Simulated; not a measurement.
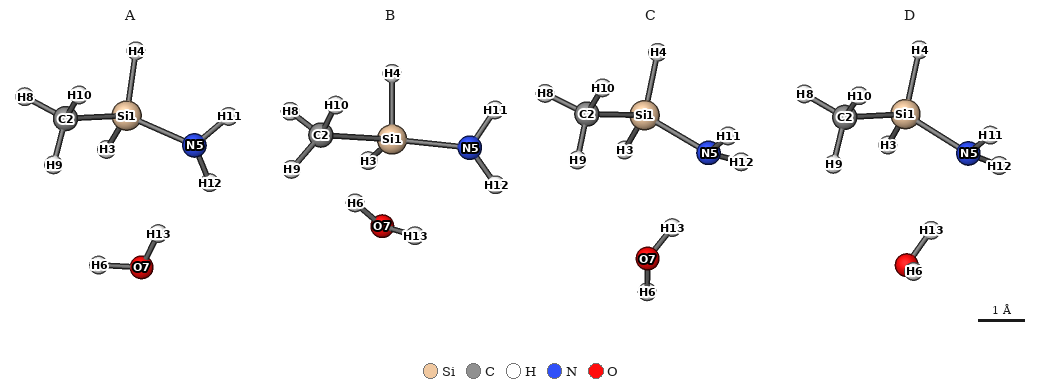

4 geometries from one relaxation of CH₉NOSi (started from a transition state, displaced along its imaginary mode), in shuffled order. A ball-and-stick model, seen at a tilt.

Method: RKS PBE0-D4/def2-TZVP. Settings: force threshold 0.005 eV/Å; at most 200 steps.

Order the frames from highest to lowest energy.

B, A, D, C. They are steps 0, 13, 36, 92, at +177.1 kJ/mol, +15.7 kJ/mol, +1.61 kJ/mol relative to the last. H6 moves most after the best rigid fit: 2.10 Å. By element the largest moves are H 2.10 Å, O 1.13 Å, Si 0.60 Å, C 0.50 Å, N 0.49 Å. Near-neighbour distances that change, for instance: Si1–H6 1.934 → 4.070 Å, Si1–O7 2.043 → 3.619 Å, Si1–C2 2.034 → 1.858 Å, H6–O7 0.884 → 0.959 Å. Bond angles that change, for instance: Si1–C2–H9 134.6° → 110.0°, C2–Si1–N5 131.7° → 108.6°, C2–Si1–H4 88.1° → 109.9°. After 72 accepted moves (92 points after the start) the energy has fallen by 177.1 kJ/mol. The largest force component goes from 6.1 to 0.0044 eV/Å. The line search rejected the trial steps at points 7, 12, 19, 23, 27, 31, 35, 37 and more of the run, counted from 0. The forces were under the threshold at step 50 (counted from 0), but the run went on from there.

Time and hardware: a run of the PBE0-D4/def2-TZVP calculation behind this (13 atoms in its input) took 3.9 min (wall time) on 4 threads of Arm Neoverse V1. Command: `dft run in.yaml --threads 4 --pin off --events-out ev --progress --plain --max-ram 9574MiB`. The host was shared, and the program was a development build.
